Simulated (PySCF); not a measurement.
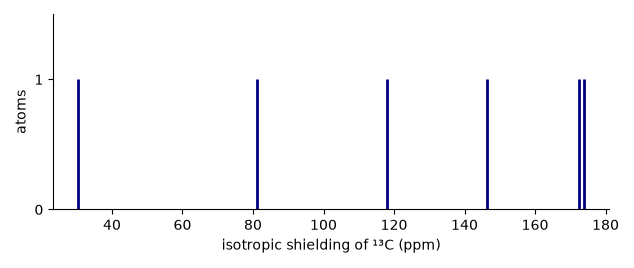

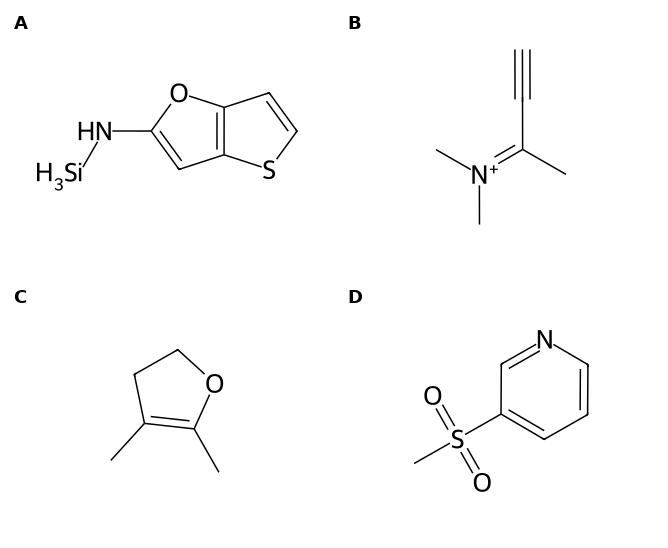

The sticks are computed shieldings of one of the molecules, for one fixed geometry (GFN2-xTB) with near-equal lines merged to their mean. Low shielding means a high chemical shift. Method: GIAO PBE0/pcSseg-1 NMR shielding, non-relativistic, gas phase (PySCF 2.14.0).

**Which molecule gives this pattern?**

C, `CC1=C(C)OCC1`. Its 6 C atoms give lines at 30.5, 81.3, 118.0, 146.3, 172.5, 173.8 ppm.

The geometry is semi-empirical. Around Si such bond lengths and angles can be off by a tenth of an ångström or more and by several degrees, and values that hang on the shape move with them.

Time and hardware: 4 timed runs behind this (PBE0/pcSseg-1 NMR shielding; inputs of 17 atoms) needed 20 to 45 s of wall time each, on one thread (processor not recorded).
